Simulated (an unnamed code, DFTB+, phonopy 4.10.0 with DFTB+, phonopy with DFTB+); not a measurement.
# GeCl2 (P-6m2): a ladder for phonons, part 3 of 4

Wanted: phonons of GeCl2 (P-6m2) from tight binding beside DFT.

unnamed code; DFT PBEsol, scalar-relativistic, plane waves, PAW (first level; the others are named where they enter).

So far, highest frequency (cm⁻¹): step 6 (linear response in the unnamed code) 285.

The structure was built from a prototype and need not be the compound's stable phase.

## 9. From forces to phonons, DFTB+ GFN1-xTB

Level of this step: GFN1-xTB tight binding, periodic (phonopy 4.10.0 with DFTB+).

Forces over shifts give the constants, symmetry fills in the rest, and the drift of the forces is removed so that the acoustic modes vanish at Γ. Only wavevectors that fit the supercell are exact.

phonons.py reads:

```python
import numpy as np
import phonopy

ph = phonopy.load('phonopy_disp.yaml', produce_fc=False, is_nac=False)
f = np.load('forces.npy')
ph.forces = f - f.mean(axis=1, keepdims=True)
ph.produce_force_constants()
ph.symmetrize_force_constants()
ph.run_mesh([3, 3, 2], is_gamma_center=True)
m = ph.get_mesh_dict()
for q, w, x in zip(m['qpoints'], m['weights'], m['frequencies']):
    print('q', np.round(q, 4), 'weight', w, 'THz', np.round(x, 3))
ph.run_mesh([15, 15, 15], is_gamma_center=True)
ph.run_thermal_properties(temperatures=[100, 300], cutoff_frequency=0.05)
for t, F, S, C in zip(*ph.thermal_properties.thermal_properties):
    print(f'T {t:.0f} K  F {F:.3f} kJ/mol  S {S:.3f} J/K/mol  Cv {C:.3f} J/K/mol')
```

The run is started by

```
$ python phonons.py
```

The program printed:

```text
<dir> DeprecationWarning: get_mesh_dict() is deprecated. Use the mesh property to access the Mesh result object; its qpoints, weights, frequencies, eigenvectors, and group_velocities attributes replace the dict keys.
  m = ph.get_mesh_dict()
q [0. 0. 0.] weight 1 THz [-3.207 -3.207 -0.     0.     0.     2.466  4.404  4.404  7.689]
q [0.3333 0.     0.    ] weight 6 THz [-5.686 -4.191  1.361  1.386  2.055  4.02   4.624  6.102  6.794]
q [0.3333 0.3333 0.    ] weight 2 THz [-6.518 -4.679  1.647  2.061  2.424  2.808  5.123  6.174  6.208]
q [ 0.   0.  -0.5] weight 1 THz [-3.204 -3.204 -0.469  0.077  0.077  4.402  4.402  6.795  7.689]
q [ 0.3333  0.     -0.5   ] weight 6 THz [-5.522 -4.189  1.378  1.439  1.819  3.118  4.623  6.371  6.756]
q [ 0.3333  0.3333 -0.5   ] weight 2 THz [-6.517 -4.686  1.743  2.018  2.451  2.802  5.137  6.189  6.206]
T 100 K  F 3.069 kJ/mol  S 41.543 J/K/mol  Cv 40.433 J/K/mol
T 300 K  F -11.248 kJ/mol  S 94.218 J/K/mol  Cv 52.442 J/K/mol
```

Numbers from this step:

| Quantity | Value |
| --- | --- |
| share of modes beyond 3i cm⁻¹ on the dense interpolated mesh | 0.2614 |
| lowest frequency on the path | -217.4 cm⁻¹ |
| highest optical zone-centre mode (no LO-TO term) | 256.5 cm⁻¹ |
| lowest optical zone-centre mode | -107.0 cm⁻¹ |
| lowest mode on the q mesh (acoustic ones at the zone centre apart) | -217.4 cm⁻¹ |

No LO-TO term; unit eigenvectors of the mass-weighted matrix. The modes at Γ (shares of kinetic energy by element, %) (negative means imaginary):

```tsv
mode	frequency (cm⁻¹)	Ge %	Cl %
1	-107.0	49	51
2	-107.0	49	51
3	0.0	51	49
4	0.0	51	49
5	0.0	51	49
6	82.3	49	51
7	146.9	0	100
8	146.9	0	100
9	256.5	0	100
```

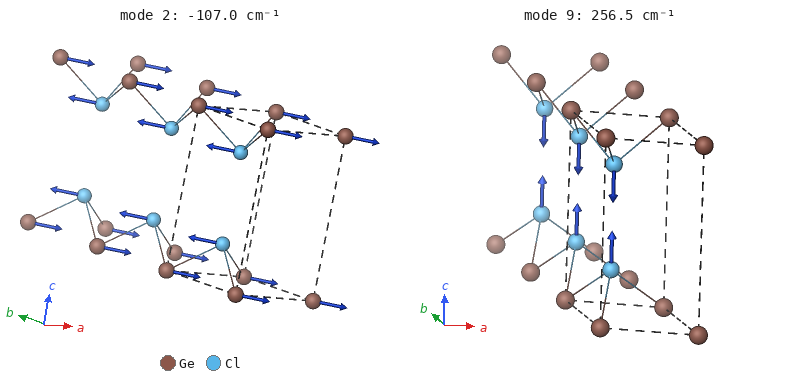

Displacement patterns of modes 2 and 9 at Γ; arrows are exaggerated. Bonds to atoms that aren't drawn are left out. 1×3×1 cells are drawn. Some periodic images of atoms are drawn too.

Frequencies (cm⁻¹) at each irreducible wavevector; negative means imaginary. Frequencies by wavevector:

```tsv
q (fractions)	star	mode 1	mode 2	mode 3	mode 4	mode 5	mode 6	mode 7	mode 8	mode 9
0 0 0	1	-107	-107	0	0	0	82.26	146.9	146.9	256.5
0.3333 0 0	6	-189.7	-139.8	45.4	46.22	68.55	134.1	154.2	203.5	226.6
0.3333 0.3333 0	2	-217.4	-156.1	54.94	68.76	80.84	93.67	170.9	205.9	207.1
0 0 -0.5	1	-106.9	-106.9	-15.64	2.57	2.57	146.8	146.8	226.6	256.5
0.3333 0 -0.5	6	-184.2	-139.7	45.98	48	60.67	104	154.2	212.5	225.3
0.3333 0.3333 -0.5	2	-217.4	-156.3	58.15	67.32	81.77	93.45	171.3	206.4	207
```

Phonopy, no LO-TO term. The phonon branches at the labelled points (cm⁻¹):

```tsv
point	branch 1	branch 2	branch 3	branch 4	branch 5	branch 6	branch 7	branch 8	branch 9
Γ	-107	-107	0	0	0	82	147	147	256
M	-207	-161	59	64	97	113	157	201	232
K	-217	-156	55	69	81	94	171	206	207
Γ	-107	-107	0	0	0	82	147	147	256
A	-107	-107	-16	3	3	147	147	227	256
L	-209	-156	58	61	75	99	157	198	227
H	-217	-156	58	67	82	94	171	206	207
A	-107	-107	-16	3	3	147	147	227	256
jump to L	-209	-156	58	61	75	99	157	198	227
M	-207	-161	59	64	97	113	157	201	232
jump to H	-217	-156	58	67	82	94	171	206	207
K	-217	-156	55	69	81	94	171	206	207
```

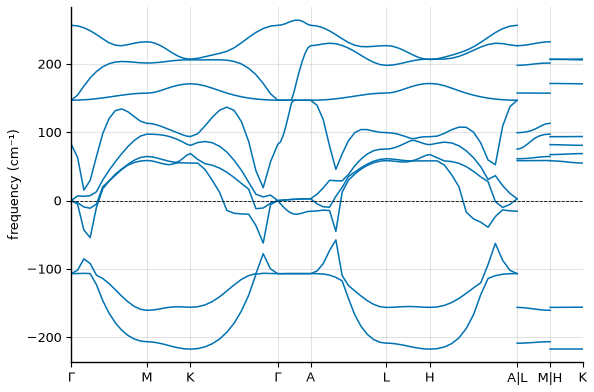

Phonon branches along the path.

The phonon density of states has structure finer than the step of the table below, so its rows give means over 25 cm⁻¹, whole bins alone (the curve runs from -227 to 282 cm⁻¹). Peaks (cm⁻¹: height): Cl -207.9: 0.0150, -153.4: 0.0273, 54.7: 0.0341, 93.1: 0.0178, 157.1: 0.0526, 205.2: 0.0693, 224.4: 0.0488; Ge -207.9: 0.0150, -153.4: 0.0131, -19.0: 0.00885, 54.7: 0.0458, 83.5: 0.0206.

Phonopy on the run's constants, 17x17x7 mesh, Gaussian sigma 3.6 cm-1. Table of phonon density of states by wavenumber; means over each step; values in 1/cm⁻¹/cell:

```tsv
wavenumber (cm⁻¹)	Cl	Ge
-200	0.00935	0.00905
-175	0.00369	0.00277
-150	0.0175	0.00842
-125	0.00936	0.00444
-100	0.00423	0.00291
-75	0.00135	0.00110
-50	8.2e-4	0.00110
-25	0.00346	0.00589
0	0.00319	0.00510
25	0.00799	0.0129
50	0.0220	0.0307
75	0.0116	0.0147
100	0.0161	0.0116
125	0.00846	0.00435
150	0.0306	1.2e-4
175	0.0110	1.5e-4
200	0.0343	9.0e-4
225	0.0355	0.00102
250	0.00637	1.7e-4
```

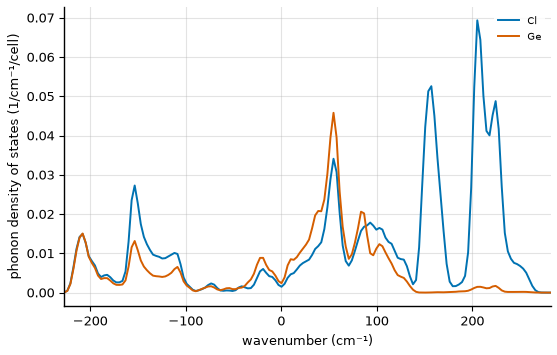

Phonon density of states, plotted against wavenumber.

The thermal lines of the log leave the imaginary modes out and are not taken as results.

The highest mode goes from 285 cm⁻¹ in the first level to 264 cm⁻¹ in the same cell, which was relaxed with PBEsol and not with GFN1-xTB.

## 10. Side by side: unnamed-code PBEsol and DFTB+ GFN1-xTB

Modes are matched by rank at each shared wavevector, so modes of unlike symmetry can be paired where their order differs.

Worked out from the results:

```
root-mean-square difference : 74.72 cm⁻¹
largest difference          : 189.3 cm⁻¹
```

The 12 of 51 modes that differ most. Frequencies side by side:

```tsv
q (reciprocal lattice)	mode	unnamed-code PBEsol (cm⁻¹)	DFTB+ GFN1-xTB (cm⁻¹)
0 0 0	4	82.32	-107
0 0 0	5	82.32	-107
0 0 -0.5	1	-2.59	-106.9
0 0 -0.5	2	-2.59	-106.9
0 0.3333 0	1	-43.62	-189.7
0 0.3333 0	2	12.6	-139.8
0 0.3333 -0.5	1	-44.24	-184.2
0 0.3333 -0.5	2	18.95	-139.7
0.3333 0.3333 0	1	-116.6	-217.4
0.3333 0.3333 0	2	-40.35	-156.1
0.3333 0.3333 -0.5	1	-116.3	-217.4
0.3333 0.3333 -0.5	2	-42.99	-156.3
```

Differences on the mesh leave out the acoustic modes at Γ and count each listed wavevector once.

The largest difference on the solved modes is 189.3 cm⁻¹, 66 % of the first level's highest frequency, between 82 and 107i cm⁻¹ as paired by rank.

## 11. The level's own cell, DFTB+ GFN1-xTB

A level has its own equilibrium cell, which is sought here; levels that aren't relaxed below take the first one's cell. 

relax.py reads:

```python
import os
import numpy as np
from ase.io import read, write
from ase.units import Rydberg
from ase.calculators.dftb import Dftb
from ase.constraints import FixSymmetry
from ase.optimize import BFGS
from ase.filters import FrechetCellFilter

def calculator(label):
    return Dftb(label=label, directory=label, kpts={'size': (6, 6, 4), 'gamma': True}, Hamiltonian_='xTB', Hamiltonian_Method='GFN1-xTB', Hamiltonian_SCCTolerance=1e-8, Hamiltonian_MaxSCCIterations=200, Hamiltonian_Filling='Fermi { Temperature [K] = 300 }', Hamiltonian_Mixer='Broyden { MixingParameter = 0.1 }')

atoms = read('POSCAR')
atoms.set_constraint(FixSymmetry(atoms))
atoms.calc = calculator('relax')
opt = BFGS(FrechetCellFilter(atoms), trajectory='relax.traj')
if not opt.run(fmax=0.002, steps=60):
    raise RuntimeError('relaxation not converged')
print('cell', atoms.cell.cellpar().round(4), 'volume per atom', round(atoms.get_volume() / len(atoms), 4))
atoms.set_constraint()
if not os.environ.get('OMPI_COMM_WORLD_RANK', '0').strip('0'):
    write('POSCAR_relaxed', atoms, format='vasp', direct=True, parallel=False)
```

POSCAR reads:

```
Ge Cl
 1.0000000000000000
     3.7024191431519027    0.0000000000000000    0.0000000000000000
    -1.8512095715759513    3.2063890334273615    0.0000000000000000
     0.0000000000000000    0.0000000000000000    7.3641415332314724
 Ge  Cl 
   1   2
Direct
  0.0000000000000000 -0.0000000000000000 -0.0000000000000000
  0.3333333333333333  0.6666666666666666  0.2215512605207726
  0.3333333333333333  0.6666666666666666  0.7784487394792274
```

The run is started by

```
$ OMP_NUM_THREADS=2 python relax.py
```

The program printed:

```text
[clock times left out]
Step          Energy          fmax
BFGS:    0     -278.806529        0.142235
BFGS:    1     -278.806914        0.140924
BFGS:    2     -278.840785        0.186512
[...]
BFGS:   15     -279.007439        0.008634
BFGS:   16     -279.007443        0.001665
cell [  3.6621   3.6621   6.4733  90.      90.     120.    ] volume per atom 25.061
```

Relaxation path:

```tsv
step	energy less that of the first step (eV)	largest force (eV/Å)	volume (Å³)
1	0.0000	0.0539	87.42
2	-0.0004	0.0553	87.38
3	-0.0343	0.1995	83.45
4	-0.1153	0.6131	79.69
5	0.2026	0.7380	75.73
6	-0.1341	0.5700	79.10
7	-0.1465	0.4864	78.65
8	-0.1463	0.0646	77.37
9	-0.1642	0.2309	77.90
10	-0.1741	0.2094	77.72
11	-0.1967	0.0466	76.47
12	-0.1984	0.0882	76.07
13	-0.2002	0.0961	75.46
14	-0.2008	0.0547	75.17
15	-0.2009	0.0167	75.14
16	-0.2009	0.0014	75.17
17	-0.2009	0.0002	75.18
```

```tsv
cell as run	before	after	change
a (Å)	3.702	3.662	-1.1 %
b (Å)	3.702	3.662	-1.1 %
c (Å)	7.364	6.473	-12.1 %
volume (Å³/atom)	29.14	25.06	-14.0 %
```

The atoms that moved most (Å, as changes of fractional coordinates times the final cell):

```tsv
atom	dx	dy	dz	length
Cl2	0.000	0.000	0.218	0.218
Cl3	0.000	0.000	-0.218	0.218
```

Final coordinates:

```xyz
3
Lattice="3.6621 0.0000 0.0000 -1.8311 3.1715 0.0000 0.0000 0.0000 6.4733" Properties=species:S:1:pos:R:3 pbc="T T T"
Ge    0.0000    0.0000    0.0000
Cl    0.0000    2.1143    1.6523
Cl    0.0000    2.1143    4.8210
```

Worked out from the results:

```yaml
volume_per_atom: 25.06 Å³
```

Its volume is 14.0 % below that of the first level.

## 12. Displaced cells, DFTB+ GFN1-xTB (own cell)

forces.py reads:

```python
import os
import numpy as np
from ase.io import read, write
from ase.units import Rydberg
from ase.calculators.dftb import Dftb
from glob import glob

def calculator(label):
    return Dftb(label=label, directory=label, kpts={'size': (2, 2, 2), 'gamma': True}, Hamiltonian_='xTB', Hamiltonian_Method='GFN1-xTB', Hamiltonian_SCCTolerance=1e-8, Hamiltonian_MaxSCCIterations=200, Hamiltonian_Filling='Fermi { Temperature [K] = 300 }', Hamiltonian_Mixer='Broyden { MixingParameter = 0.1 }')

forces = []
for name in sorted(glob('POSCAR-*')):
    atoms = read(name, format='vasp')
    atoms.calc = calculator(name.replace('POSCAR', 'disp'))
    forces.append(atoms.get_forces())
    print(name, 'energy', round(atoms.get_potential_energy(), 6), 'eV  largest force', round(float(abs(forces[-1]).max()), 5), 'eV/A', flush=True)
np.save('forces.npy', np.array(forces))
```

POSCAR reads:

```
Ge Cl
 1.0000000000000000
     3.6621146643356726    0.0000000000000000    0.0000000000000000
    -1.8310573071678364    3.1714843453199726    0.0000000000000000
     0.0000000000000000    0.0000000000000000    6.4733036000000004
 Ge  Cl 
   1   2
Direct
  0.0000000000000000  0.0000000000000000  0.0000000000000000
  0.3333333333333333  0.6666666666666666  0.2552544000000000
  0.3333333333333333  0.6666666666666666  0.7447456000000000
```

displace.py reads:

```python
import phonopy
from phonopy.interface.calculator import read_crystal_structure, write_supercells_with_displacements
cell, info = read_crystal_structure('POSCAR', interface_mode='vasp')
ph = phonopy.Phonopy(cell, supercell_matrix=[3, 3, 2], primitive_matrix='P')
ph.generate_displacements(distance=0.02)
write_supercells_with_displacements('vasp', ph.supercell, ph.supercells_with_displacements)
ph.save('phonopy_disp.yaml')
print(len(ph.supercells_with_displacements), 'displaced supercells of', len(ph.supercell), 'atoms')
```

The run is started by

```
$ python displace.py
$ OMP_NUM_THREADS=2 python forces.py
```

The program printed:

```text
POSCAR-001 energy -5022.133755 eV  largest force 0.02232 eV/A
POSCAR-002 energy -5022.132843 eV  largest force 0.12661 eV/A
POSCAR-003 energy -5022.132716 eV  largest force 0.12591 eV/A
```

The largest force components lie between 0.022 and 0.13 eV/Å.

## 13. Force constants by phonopy, DFTB+ GFN1-xTB (own cell)

phonons.py is that of step 9.

The run is started by

```
$ python phonons.py
```

The program printed:

```text
<dir> DeprecationWarning: get_mesh_dict() is deprecated. Use the mesh property to access the Mesh result object; its qpoints, weights, frequencies, eigenvectors, and group_velocities attributes replace the dict keys.
  m = ph.get_mesh_dict()
q [0. 0. 0.] weight 1 THz [-2.094 -2.094 -0.     0.     0.     5.359  5.955  5.955 10.412]
q [0.3333 0.     0.    ] weight 6 THz [-4.735 -2.873  1.775  3.126  3.739  5.793  6.242  7.569  8.508]
q [0.3333 0.3333 0.    ] weight 2 THz [-5.796 -2.819  2.962  3.005  3.983  5.617  6.3    7.33   8.171]
q [ 0.   0.  -0.5] weight 1 THz [-1.969 -1.969  3.318  3.318  4.902  4.902  5.897  8.356  8.891]
q [ 0.3333  0.     -0.5   ] weight 6 THz [-3.612 -2.904  2.209  2.798  3.899  4.083  5.37   8.248  8.82 ]
q [ 0.3333  0.3333 -0.5   ] weight 2 THz [-4.505 -3.871  2.544  2.647  3.393  5.296  6.29   6.76   8.637]
T 100 K  F 6.073 kJ/mol  S 28.304 J/K/mol  Cv 36.889 J/K/mol
T 300 K  F -5.493 kJ/mol  S 81.071 J/K/mol  Cv 55.209 J/K/mol
```

Worked out from the results:

```
share of modes beyond 3i cm⁻¹ on the dense interpolated mesh       : 0.2143
lowest frequency on the path                                       : -193.3 cm⁻¹
highest optical zone-centre mode (no LO-TO term)                   : 347.3 cm⁻¹
lowest optical zone-centre mode                                    : -69.86 cm⁻¹
lowest mode on the q mesh (acoustic ones at the zone centre apart) : -193.3 cm⁻¹
```

No LO-TO term; unit eigenvectors of the mass-weighted matrix. Modes at Γ, with each element's share of the kinetic energy (negative means imaginary):

```tsv
mode	frequency (cm⁻¹)	Ge %	Cl %
1	-69.9	49	51
2	-69.9	49	51
3	0.0	51	49
4	0.0	51	49
5	0.0	51	49
6	178.8	49	51
7	198.6	0	100
8	198.6	0	100
9	347.3	0	100
```

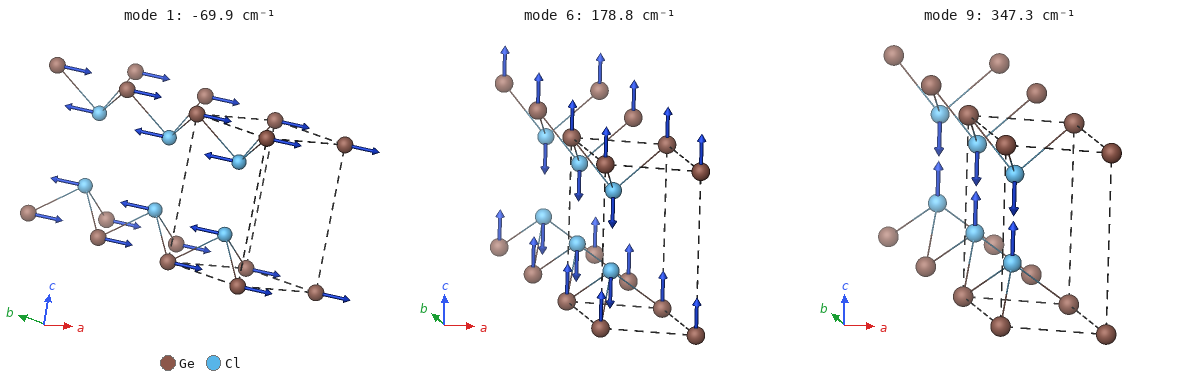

Displacement patterns of modes 1, 6 and 9 at Γ; arrows are exaggerated. Bonds to atoms that aren't drawn are left out. 1×3×1 cells are drawn. Some periodic images of atoms are drawn too.

Frequencies (cm⁻¹) at each irreducible wavevector; negative means imaginary. Frequencies by wavevector:

```tsv
q (fractions)	star	mode 1	mode 2	mode 3	mode 4	mode 5	mode 6	mode 7	mode 8	mode 9
0 0 0	1	-69.86	-69.86	0	0	0	178.8	198.6	198.6	347.3
0.3333 0 0	6	-157.9	-95.85	59.21	104.3	124.7	193.2	208.2	252.5	283.8
0.3333 0.3333 0	2	-193.3	-94.04	98.81	100.2	132.8	187.3	210.1	244.5	272.6
0 0 -0.5	1	-65.67	-65.67	110.7	110.7	163.5	163.5	196.7	278.7	296.6
0.3333 0 -0.5	6	-120.5	-96.86	73.68	93.33	130.1	136.2	179.1	275.1	294.2
0.3333 0.3333 -0.5	2	-150.3	-129.1	84.84	88.28	113.2	176.7	209.8	225.5	288.1
```

Phonopy, no LO-TO term. The phonon branches at the labelled points (cm⁻¹):

```tsv
point	branch 1	branch 2	branch 3	branch 4	branch 5	branch 6	branch 7	branch 8	branch 9
Γ	-70	-70	0	0	0	179	199	199	347
M	-189	-118	71	127	128	192	204	264	282
K	-193	-94	99	100	133	187	210	244	273
Γ	-70	-70	0	0	0	179	199	199	347
A	-66	-66	111	111	164	164	197	279	297
L	-135	-118	94	96	131	150	184	254	282
H	-150	-129	85	88	113	177	210	226	288
A	-66	-66	111	111	164	164	197	279	297
jump to L	-135	-118	94	96	131	150	184	254	282
M	-189	-118	71	127	128	192	204	264	282
jump to H	-150	-129	85	88	113	177	210	226	288
K	-193	-94	99	100	133	187	210	244	273
```

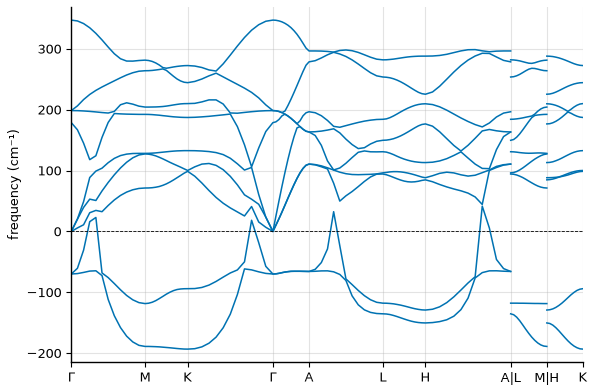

Phonon branches along the path.

(Part 3 of 4 ends here.)

[Host names and launcher messages were left out of these logs when they were recorded.]

[Logs are printed without paths, hosts, clocks, repeated set-up lines and the standing remarks that a program may print on its own settings, such as how far it seeks lower states.]

[Hosts, paths, dates, database ids (printed as entryN), source tags and the programs' standing remarks are cut or masked in the printed files.]
